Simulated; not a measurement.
# C2H7FGa: the cost of one run

All numbers below are computed with an electronic-structure code (UKS PBE/def2-SVP).

**1. The starting structure**

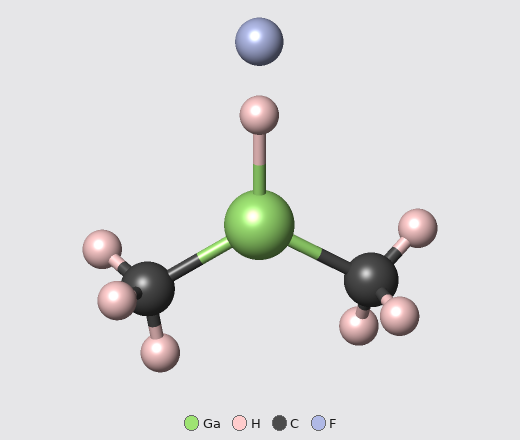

Start, viewed from a chosen angle; gallium green, hydrogen pink, carbon dark grey, fluorine light blue.

Coordinates:

```xyz
11

Ga    0.0000    0.0000    0.0000
H     0.0000    0.0000    1.8200
C     1.7147    0.0000   -0.9900
H     2.0443   -1.0462   -1.1602
H     1.5782    0.5080   -1.9674
H     2.4842    0.5381   -0.3982
C    -1.7147    0.0000   -0.9900
H    -2.2748   -0.9305   -0.7608
H    -2.3188    0.8797   -0.6846
H    -1.5130    0.0508   -2.0803
F     0.0000    0.0000    3.0400
```

**2. A restrained relaxation towards end A**

Springs on the bonds that form and break draw the guess towards this end; the thresholds are loose.

File input.yaml:

```yaml
crystal:
  periodic: [false, false, false]
  atoms:
    - { symbol: Ga, position_ang: [0.0, 0.0, 0.0] }
    - { symbol: H, position_ang: [0.0, 0.0, 1.82] }
    - { symbol: C, position_ang: [1.7147, 0.0, -0.99] }
    - { symbol: H, position_ang: [2.0443, -1.0462, -1.1602] }
    - { symbol: H, position_ang: [1.5782, 0.508, -1.9674] }
    - { symbol: H, position_ang: [2.4842, 0.5381, -0.3982] }
    - { symbol: C, position_ang: [-1.7147, 0.0, -0.99] }
    - { symbol: H, position_ang: [-2.2748, -0.9305, -0.7608] }
    - { symbol: H, position_ang: [-2.3188, 0.8797, -0.6846] }
    - { symbol: H, position_ang: [-1.513, 0.0508, -2.0803] }
    - { symbol: F, position_ang: [0.0, 0.0, 3.04] }
magnetization:
  spin_polarized: true
  initial_magnetization: 1
basis:
  gaussian: { orbitals: def2-SVP }
hamiltonian:
  xc: pbe
relax:
  f_tol: 0.15
  max_steps: 25
  restrain:
    - { distance: [1, 10], at: 2.12, k: 30.0 }
    - { distance: [0, 1], at: 1.57, k: 30.0 }
```

Run with:

```bash
$ dft run input.yaml --threads 4 --pin off --max-ram 5120MiB --backend cpu --events-out ev --progress --plain --runs-dir out
```

**Question.** How long does this run take on 4 threads of AMD EPYC 9R45 (Zen 5), shared host, and how much memory does it need?

About 5.8 s, with a peak of 0.23 GiB.
